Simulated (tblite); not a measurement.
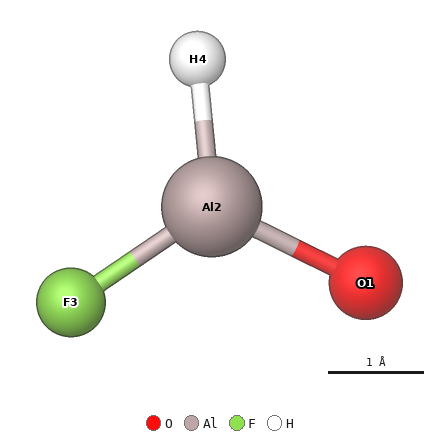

*The structure as given in the input (ball-and-stick view, seen on its broad side; atoms are numbered from 1 in the order of the input). Sticks mark near contacts.*

Bond lengths as drawn: Al–F 1.79 Å, Al–H 1.60 Å and Al–O 1.84 Å.

# Energy and gradient calculation of AlHOF (charge −1)

AlHOF, charge −1, computed with GFN1-xTB, R-SCC (tblite 0.8.0).

The geometry is that of the parent species in another charge or spin state.

**Input (xtb_job.py)**
```python
# GFN1-xTB energy and gradient with ASE
import json
import numpy as np
from ase import Atoms
from rdkit import Chem
from rdkit.Chem import AllChem
from tblite.ase import TBLite
from ase.units import kcal, mol as mol_
from ase.units import Debye

m = Chem.AddHs(Chem.MolFromSmiles('[O][AlH][F]'))
AllChem.EmbedMolecule(m, randomSeed=8726)
mol = Atoms([a.GetSymbol() for a in m.GetAtoms()], positions=m.GetConformer().GetPositions())
start = mol.get_positions()

mol.calc = TBLite(method="GFN1-xTB", charge=-1, accuracy=0.1, max_iterations=80)
print(f"Energy: {mol.get_potential_energy() / (kcal / mol_):.6f} kcal/mol")
print(f"Dipole: {np.linalg.norm(mol.get_dipole_moment()) / Debye:.4f} D")
print("Charges:", np.round(mol.get_charges(), 4))
print("Forces (eV/angstrom):")
for a, F in zip(mol, mol.get_forces()):
    print(f"{a.symbol:<2} {F[0]:11.6f} {F[1]:11.6f} {F[2]:11.6f}")
json.dump(dict(energy=mol.get_potential_energy(), forces=mol.get_forces().tolist(), dipole=mol.get_dipole_moment().tolist(), charges=mol.get_charges().tolist(),
               symbols=mol.get_chemical_symbols(), start=start.tolist(), final=mol.positions.tolist()), open("results.json", "w"))
```

Command:
```bash
python xtb_job.py
```

**The program's output**
```
[17:26:20] UFFTYPER: Warning: hybridization set to SP3 for atom 1
------------------------------------------------------------
  cycle        total energy    energy error   density error
------------------------------------------------------------
      1     -11.75645099760  -1.1765226E+01   6.7998132E-01
      2     -11.98647589188  -2.3002489E-01   3.0692692E-01
      3     -11.98953048493  -3.0545931E-03   1.7123812E-01
      4     -11.98509800096   4.4324840E-03   7.2361304E-02
      5     -11.99147811774  -6.3801168E-03   2.7732016E-02
      6     -11.99214182343  -6.6370569E-04   6.7396430E-04
      7     -11.99214240855  -5.8512139E-07   2.8186722E-04
      8     -11.99214241808  -9.5246850E-09   2.3986818E-04
      9     -11.99214248691  -6.8837130E-08   4.0369689E-06
     10     -11.99214248690   1.7900348E-11   4.8589847E-06
     11     -11.99214248693  -2.8324010E-11   8.0542481E-08
------------------------------------------------------------

 total:                                   0.002 sec
Energy: -7525.183023 kcal/mol
Dipole: 6.3586 D
Charges: [-0.7249  0.3223 -0.4413 -0.1561]
Forces (eV/angstrom):
O    -3.271833    1.390930    0.667281
Al    3.119717   -1.629645   -1.189451
F     0.598094    0.706751    0.254138
H    -0.445979   -0.468036    0.268032
```

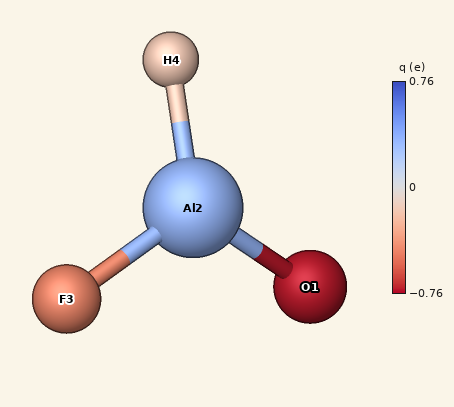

*Mulliken charges, as the colour of each atom (ball-and-stick view, seen at a tilt; atoms are numbered from 1 in the order of the input).*

By element: O −0.72, Al +0.32, F −0.44 and H −0.16 e.

**Key numbers**

- outcome: converged
- total energy: −11.992142 hartree
- largest force: 3.715 eV/Å
- hardware: 1 thread of Arm Neoverse V2, 24 GiB of memory available, shared host
- peak memory: 0.11 GiB

**Remarks**

Settings chosen away from the usual ones: accuracy; max_iter.

Run time: the tblite run behind this (4 atoms in its input) took 0.26 s of wall time on one thread of Arm Neoverse V2. The machine was shared with other jobs, which can slow a run.
